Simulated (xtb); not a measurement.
Polarizability calculation, with input and output: SiHBr

The run: polarizability calculation of SiHBr, SMILES [SiH]Br. Method and program: PTB (xtb 6.7.1 later snapshot).

The geometry comes from this level: PBE0-D4/def2-TZVP.

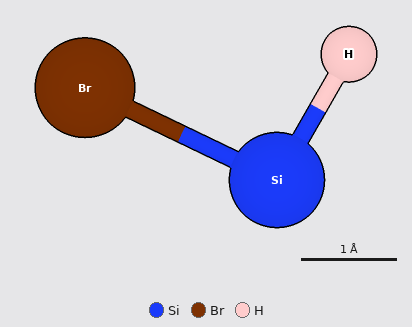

Figure 1. The structure (ball-and-stick view, seen on its broad side).

**Input file (struc.xyz)**
```
3
start
Si    -0.624700     0.521900    -0.296100
Br     1.340900     0.401500     0.781400
H     -0.727100    -0.988300    -0.498600
```

**File .CHRG**
```
0
```

**File .UHF**
```
0
```

Command:
```bash
xtb --alpha --ptb -- struc.xyz > xtb.out
```

**The program's output**
```
* xtb version 6.7.1
   ID    Z sym.   atoms
    1   14 Si     1
    2   35 Br     2
    3    1 H      3

           -------------------------------------------------
          |                Calculation Setup                |
           -------------------------------------------------

          program call               : xtb --alpha --ptb -- struc.xyz
          coordinate file            : struc.xyz
          omp threads                :                     1

           -------------------------------------------------
          |                      P T B                      |
           -------------------------------------------------

                              @@@ @

          ...................................................
          :                      SETUP                      :
          :.................................................:
          :  # atomic orbitals                  31          :
          :  # shells                           13          :
          :  # electrons                        12          :
          :  # open shells                       0          :
          :  max. iterations                     2          :
          :  Hamiltonian                       PTB          :
          :  PC potential                    false          :
          :  electronic temp.          300.0000000     K    :
          :  -> integral cutoff          0.2500000E+02      :
          :  verbosity level                     2          :
          ...................................................

          --- Calculation progress: ---
              1st iteration...
              2nd iteration...
          --- Two-step SCF done. ---

           -------------------------------------------------
          |                Property Printout                |
           -------------------------------------------------

    * Orbital Energies and Occupations

         #    Occupation            Energy/Eh            Energy/eV
      -------------------------------------------------------------
         1        2.0000           -0.9674365             -26.3253
         2        2.0000           -0.6911741             -18.8078
         3        2.0000           -0.4601781             -12.5221
         4        2.0000           -0.4161898             -11.3251
         5        2.0000           -0.4071329             -11.0786
         6        2.0000           -0.2998418              -8.1591 (HOMO)
         7                         -0.0054404              -0.1480 (LUMO)
         8                          0.1496538               4.0723
         9                          0.1894411               5.1550
        10                          0.2569389               6.9917
        11                          0.2695005               7.3335
        12                          0.2794893               7.6053
        13                          0.2906359               7.9086
        14                          0.4250906              11.5673
        15                          0.4720946              12.8463
        16                          0.5639958              15.3471
        17                          0.6853752              18.6500
       ...                                ...                  ...
        31                         55.1436545            1500.5352
      -------------------------------------------------------------
                  HL-Gap            0.2944014 Eh            8.0111 eV
             Fermi-level            0.0000000 Eh            0.0000 eV

    * Atomic partial charges (q)     Shell populations (p)
    ------------------------------------------------------------------------------------
      #  sym   q                     1          2          3          4          5
    ------------------------------------------------------------------------------------
      1  Si    0.34750               1.07270    0.40802    1.49785    0.47389    0.20004
      2  Br   -0.17337               1.45250    0.43624    4.00257    1.22100    0.06105
      3  H    -0.17413               0.81034    0.28543    0.07836
    ------------------------------------------------------------------------------------
      total:   0.00000

Wiberg/Mayer (AO) data.
largest (>0.10) Wiberg bond orders for each atom

 ---------------------------------------------------------------------------
     #   Z sym  total        # sym  WBO       # sym  WBO       # sym  WBO
 ---------------------------------------------------------------------------
     1  14      2.073 --     2      1.117     3      0.956
     2  35      1.181 --     1      1.117
     3   1      1.019 --     1      0.956
 ---------------------------------------------------------------------------

Topologies differ in total number of bonds
Writing topology from bond orders to xtbtopo.mol

 --------------------------------------
    Molecular dipole moment (a.u.)
    X        Y        Z
 --------------------------------------
   -0.0491  -0.0470  -0.0302
 --------------------------------------
    Total dipole moment (a.u. / Debye):
    0.0744   0.1890

 --------------------------------------
    Molecular quadrupole tensor: (a.u.)
         X         Y         Z
    X    1.3463
    Y    0.8733   -4.7529
    Z   -3.1158   -0.3059    3.4066

 --------------------------------------
    Numerical polarizability tensor: (a.u.)
         X         Y         Z
    X   48.5863    2.1792   12.2093
    Y    2.1792   36.6755    2.1565
    Z   12.2093    2.1565   33.8910
 --------------------------------------
    Total isotropic dipole polarizability (a.u. / Å³):
   39.7176   5.8855

------------------------------------------------------------------------
------------------------------------------------------------------------
 total:
 *  cpu-time:     0 d,  0 h,  0 min,  0.005 sec
 * ratio c/w:     1.000 speedup
 SCF:
 *  cpu-time:     0 d,  0 h,  0 min,  0.004 sec
 * ratio c/w:     1.000 speedup
```

**Standard error**
```
normal termination of xtb
```

**Summary**

| quantity | value |
| --- | --- |
| outcome | converged |
| electrons treated | 12 |
| HOMO | −8.16 eV |
| LUMO | −0.15 eV |
| dipole moment | 0.19 D |
| hardware | 1 thread of Arm Neoverse V2, 24 GiB of memory available, shared host |
| peak memory | 0.072 GiB |
